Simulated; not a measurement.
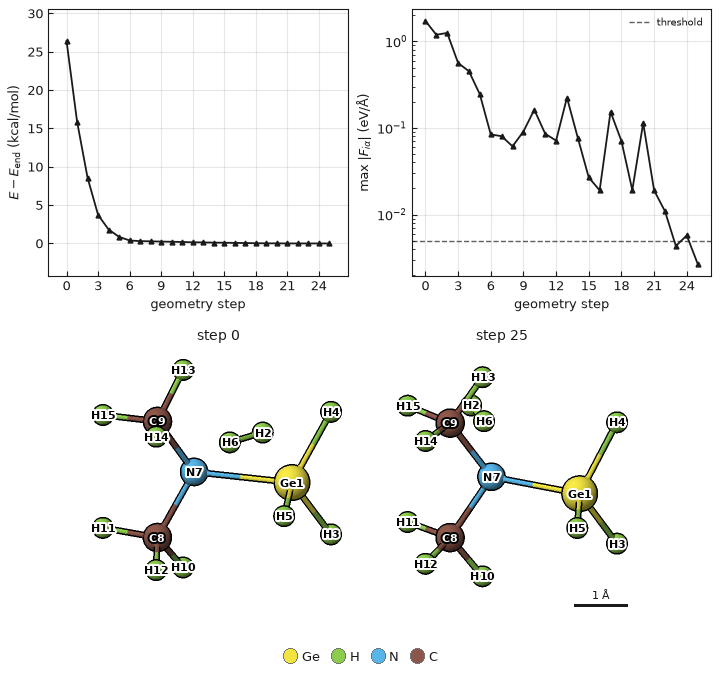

First and last geometry of a relaxation of C$_{2}$H$_{11}$GeN (started from a transition state, displaced along its imaginary mode), with the history of the run. The picture is a ball-and-stick view, seen at a tilt.

These are results of RKS PBE0-D4/def2-TZVP, not measurements. Set-up: force threshold 0.005 eV/Å; at most 200 steps.

> Did the run converge, and what did it change?

It converged. Over 25 geometry steps the energy falls by 26.4 kcal/mol. The largest force component goes from 1.7 to 0.0027 eV/Å. The atom that moves furthest after the best rigid fit is H2 (1.87 Å). By element the largest moves are H 1.87 Å, Ge 0.51 Å, N 0.35 Å, C 0.19 Å. Near-neighbour distances that change, for instance: Ge1–H2 2.321 → 4.481 Å, Ge1–H6 2.160 → 3.741 Å, H6–N7 1.495 → 2.514 Å, Ge1–N7 1.921 → 1.842 Å. Among the angles between lasting bonds that change: H5–Ge1–N7 98.8° → 112.6°, H3–Ge1–N7 113.4° → 106.9°, Ge1–N7–C8 114.2° → 116.7°.

```json
{"step": "0", "E − E(0), kcal/mol": "0.00", "largest force component, eV/Å": "1.7284"}
{"step": "1", "E − E(0), kcal/mol": "-10.49", "largest force component, eV/Å": "1.1956"}
{"step": "2", "E − E(0), kcal/mol": "-17.83", "largest force component, eV/Å": "1.2541"}
{"step": "3", "E − E(0), kcal/mol": "-22.67", "largest force component, eV/Å": "0.5648"}
{"step": "4", "E − E(0), kcal/mol": "-24.58", "largest force component, eV/Å": "0.4521"}
{"step": "5", "E − E(0), kcal/mol": "-25.53", "largest force component, eV/Å": "0.2450"}
{"step": "6", "E − E(0), kcal/mol": "-26.00", "largest force component, eV/Å": "0.0844"}
{"step": "7", "E − E(0), kcal/mol": "-26.09", "largest force component, eV/Å": "0.0803"}
{"step": "8", "E − E(0), kcal/mol": "-26.11", "largest force component, eV/Å": "0.0614"}
{"step": "9", "E − E(0), kcal/mol": "-26.15", "largest force component, eV/Å": "0.0910"}
{"step": "10", "E − E(0), kcal/mol": "-26.17", "largest force component, eV/Å": "0.1626"}
{"step": "11", "E − E(0), kcal/mol": "-26.20", "largest force component, eV/Å": "0.0859"}
{"step": "12", "E − E(0), kcal/mol": "-26.24", "largest force component, eV/Å": "0.0715"}
{"step": "13", "E − E(0), kcal/mol": "-26.25", "largest force component, eV/Å": "0.2243"}
{"step": "14", "E − E(0), kcal/mol": "-26.29", "largest force component, eV/Å": "0.0766"}
{"step": "15", "E − E(0), kcal/mol": "-26.30", "largest force component, eV/Å": "0.0268"}
{"step": "16", "E − E(0), kcal/mol": "-26.32", "largest force component, eV/Å": "0.0191"}
{"step": "17", "E − E(0), kcal/mol": "-26.34", "largest force component, eV/Å": "0.1539"}
{"step": "18", "E − E(0), kcal/mol": "-26.36", "largest force component, eV/Å": "0.0709"}
{"step": "19", "E − E(0), kcal/mol": "-26.38", "largest force component, eV/Å": "0.0192"}
{"step": "20", "E − E(0), kcal/mol": "-26.38", "largest force component, eV/Å": "0.1143"}
{"step": "21", "E − E(0), kcal/mol": "-26.39", "largest force component, eV/Å": "0.0190"}
{"step": "22", "E − E(0), kcal/mol": "-26.39", "largest force component, eV/Å": "0.0109"}
{"step": "23", "E − E(0), kcal/mol": "-26.39", "largest force component, eV/Å": "0.0043"}
{"step": "24", "E − E(0), kcal/mol": "-26.39", "largest force component, eV/Å": "0.0057"}
{"step": "25", "E − E(0), kcal/mol": "-26.39", "largest force component, eV/Å": "0.0027"}
```

Cost: a run of the PBE0-D4/def2-TZVP calculation behind this (15 atoms in its input) took 62 s on 8 threads of Arm Neoverse V2. Command: `dft run in.yaml --threads 8 --pin off --events-out ev --progress --plain --max-ram 19148MiB`. The host was shared, so the time is rough. The program was a development build.
